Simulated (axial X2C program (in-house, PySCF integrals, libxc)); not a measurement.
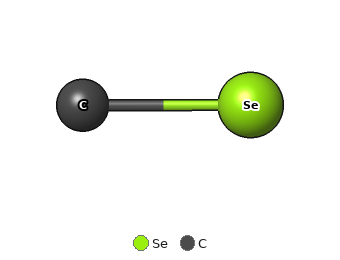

*The molecule at the reference distance of 1.770 Å.*

## Relativistic diatomic calculation, with input and output: SeC⁺

- system: SeC⁺.
- method: EOM-EA-CCSD, two-component X2C with atomic mean-field Coulomb and Gaunt terms, Se dyall-acv3z, C dyall-av3z (cores contracted) (axial X2C program (in-house, PySCF integrals, libxc))

**The input**
```
{"zs": [34, 6], "q": 1, "bas": ["dyall-acv3z", "dyall-av3z"], "r0": 1.74, "eom": "ea", "thr": -2.0, "nmax": 92, "grid": [1, 0.96, 1.045, 0.92, 1.09, 1.15]}
```

The line is the task of a batch: nuclear charges, charge, bases, a first guess of the distance and further settings. This report covers the levels named above. The log is that of the reference distance.

Hardware: 1 thread of Arm Neoverse N1, 98 GiB of memory available, shared host.

Launched within a batch (the task file carries these settings):
```bash
python <driver script> task.json out
```

**Output**
```
two-component X2C + atomic mean field  HF
basis functions 176  fitting functions 952  grid points 5077
iter        total energy     max residual
   1      -2453.787448311     3.62e+00
   2      -2463.962297122     6.09e-02
   3      -2464.022651178     5.50e-02
   4      -2464.034342375     3.27e-03
   5      -2464.035310875     2.83e-03
   6      -2464.035864076     2.86e-03
   7      -2464.036387580     2.37e-03
   8      -2464.037070149     1.82e-03
   9      -2464.037582891     8.29e-04
  10      -2464.037722797     4.28e-04
  11      -2464.037782793     2.10e-04
  12      -2464.037793752     1.01e-04
  13      -2464.037794895     5.41e-05
  14      -2464.037795226     1.90e-05
  15      -2464.037795253     5.04e-06
  16      -2464.037795255     1.48e-06
converged
one-electron -3521.87340986  Coulomb 1089.06996005  exact exchange -91.32056920  xc functional 0.00000000  nuclear repulsion 60.98302510  atomic mean-field constant -0.89680133
correlated 8  virtual 256  natural virtual 92  E(MP2) -0.213133283  MP2 remainder -0.017835040
iter   CCSD correlation   residual
   1     -0.220190676   1.93e-01
   2     -0.236591553   1.26e-01
   3     -0.246898388   9.04e-02
   4     -0.251546850   6.81e-02
   5     -0.255312233   5.39e-02
   6     -0.256912025   4.73e-02
   7     -0.258593423   4.46e-02
   8     -0.260033145   4.22e-02
   9     -0.260727611   4.09e-02
  10     -0.261867948   3.85e-02
  11     -0.260873295   3.32e-02
  12     -0.258716055   4.33e-02
  13     -0.259098196   7.07e-02
  14     -0.259088820   6.46e-02
  15     -0.259300810   6.42e-02
  16     -0.255846705   6.02e-02
  17     -0.259269095   1.01e-01
  18     -0.257420975   5.73e-02
  19     -0.259588035   7.68e-02
  20     -0.259482895   5.27e-02
  21     -0.258744744   5.29e-02
  22     -0.255857205   6.02e-02
  23     -0.258771500   9.69e-02
  24     -0.254117054   6.02e-02
  25     -0.253428144   1.03e-01
  26     -0.256143948   1.07e-01
  27     -0.253329727   8.63e-02
  28     -0.253959672   1.18e-01
  29     -0.253791125   1.15e-01
  30     -0.234060217   1.15e-01
  31     -0.252218731   4.26e-01
  32     -0.253462965   1.42e-01
  33     -0.256484063   1.21e-01
  34     -0.250778288   8.27e-02
  35     -0.256668722   1.59e-01
  36     -0.257310198   8.13e-02
  37     -0.257739450   7.31e-02
  38     -0.258206295   6.93e-02
  39     -0.246915713   6.34e-02
  40     -0.253057985   1.58e-01
  41     -0.256376161   1.14e-01
  42     -0.229037130   8.27e-02
  43     -0.254583369   4.89e-01
  44     -0.255615149   1.05e-01
  45     -0.255370545   9.55e-02
  46     -0.252496600   9.90e-02
  47     -0.257058865   1.38e-01
  48     -0.259304363   7.92e-02
  49     -0.258938284   5.32e-02
  50     -0.255781241   5.67e-02
  51     -0.253939379   8.65e-02
  52     -0.255180672   1.03e-01
  53     -0.256955250   9.84e-02
  54     -0.256162651   7.76e-02
  55     -0.245880158   8.66e-02
  56     -0.257633620   2.32e-01
  57     -0.257624902   7.07e-02
  58     -0.257568435   7.08e-02
  59     -0.256547414   7.13e-02
  60     -0.257771580   8.05e-02
  61     -0.257184687   6.89e-02
  62     -0.256491730   7.62e-02
  63     -0.246689914   8.46e-02
  64     -0.255376318   2.22e-01
  65     -0.255227671   9.85e-02
  66     -0.258077930   1.01e-01
  67     -0.258270628   6.61e-02
  68     -0.258291610   6.39e-02
  69     -0.257974157   6.36e-02
  70     -0.258467524   6.68e-02
(T) None  T1 0.5181  D1 1.0181  max T2 0.500
```

**Outcome**

- outcome: not converged in a step after the SCF shown
- wall time: 21 s
- peak memory: 0.64 GiB

**What went wrong**

The SCF whose log is shown converged, but the driver noted: CCSD of the reference did not converge. The run therefore gave no full result. To bear in mind: CCSD of the reference did not converge.
